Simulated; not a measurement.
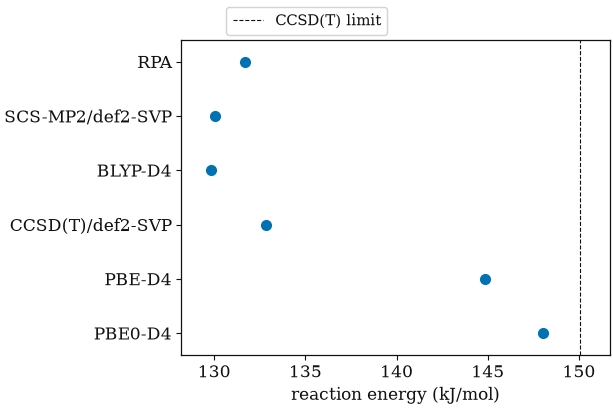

Electronic reaction energy of CH₆BFSi (BC[SiH2]F) + HF (F) → CH₄F₂Si (FC[SiH2]F) + BH₃ (B) (SMILES in brackets) at several levels (functionals in def2-TZVPP unless a basis is named), isolated molecules at PBE0-D4 triple-zeta geometries, minima by their frequencies, no zero-point or thermal terms. The line is frozen-core CCSD(T) at the basis limit (MP2 extrapolated from triple and quadruple zeta, plus CCSD(T) less MP2 in a smaller set). RPA holds a correlation term that converges slowly with the basis, so part of the distance to the limit is basis error. The distance of SCS-MP2/def2-SVP and CCSD(T)/def2-SVP to the limit includes basis error. The limit lies 4.7 kJ/mol from CCSD(T)/def2-TZVPP, so the line itself is uncertain by a part of that.

### Which level comes closest to the line (CCSD(T) limit), and which misses most?

Closest PBE0-D4 (148.0 kJ/mol), against 150.1 kJ/mol; farthest BLYP-D4 (129.8 kJ/mol).

### Give the values.

| level | kJ/mol | less CCSD(T) limit |
| --- | --- | --- |
| RPA | 131.7 | −18.4 |
| SCS-MP2/def2-SVP | 130.1 | −20.0 |
| BLYP-D4 | 129.8 | −20.2 |
| CCSD(T)/def2-SVP | 132.8 | −17.2 |
| PBE-D4 | 144.8 | −5.2 |
| PBE0-D4 | 148.0 | −2.0 |
| CCSD(T) limit | 150.1 | 0.0 |

Known limits of this run: one conformer of each flexible molecule.
